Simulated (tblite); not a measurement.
```xyz
15
charge 0, multiplicity 1
C     3.2803    0.3772    0.2900
C     2.0330    0.0437   -0.3614
C     1.0050   -0.2364   -0.9276
Ge   -0.6756   -0.6621   -1.7011
N    -1.9906   -0.8332   -0.4454
Ge   -2.5588    0.5270    0.6113
H     4.0903   -0.2196   -0.1288
H     3.5055    1.4333    0.1438
H     3.2074    0.1753    1.3585
H    -1.0969    0.4473   -2.6151
H    -0.5968   -1.9847   -2.4120
H    -2.0065   -1.7366    0.0063
H    -3.7693    0.0250    1.3376
H    -2.8980    1.6629   -0.2950
H    -1.5333    0.9888    1.6114
```

Describe the molecule in this file.

It has 15 atoms: 3 carbon, 9 hydrogen, 2 germanium and 1 nitrogen (C₃H₉Ge₂N). As SMILES it reads `CC#[C][GeH2][NH][GeH3]`. Among its groups: alkyne. This geometry has C1 symmetry. Coordination, clear cases only: 1 C tetrahedral; 2 C linear; 2 Ge tetrahedral.

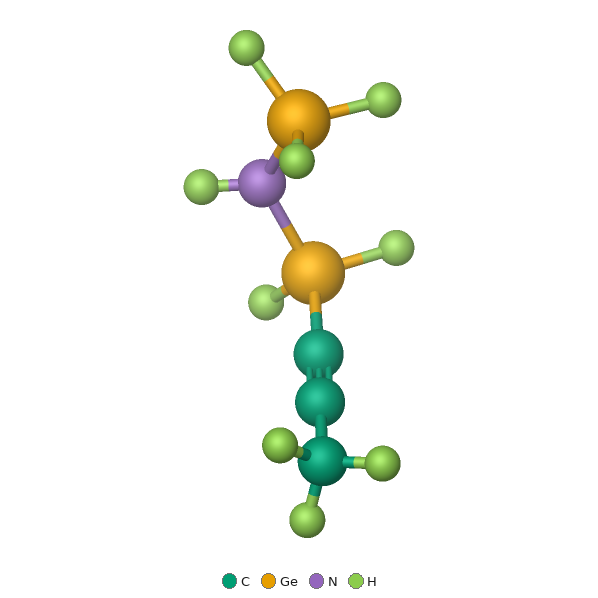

Source: calculation with tblite.

Run time: the GFN2-xTB harmonic vibrations run behind this (15 atoms in its input) needed 1.1 s of wall time on one thread of Intel Xeon Platinum 8259CL, with a peak memory of 0.18 GiB. The host was shared, so the time is rough.
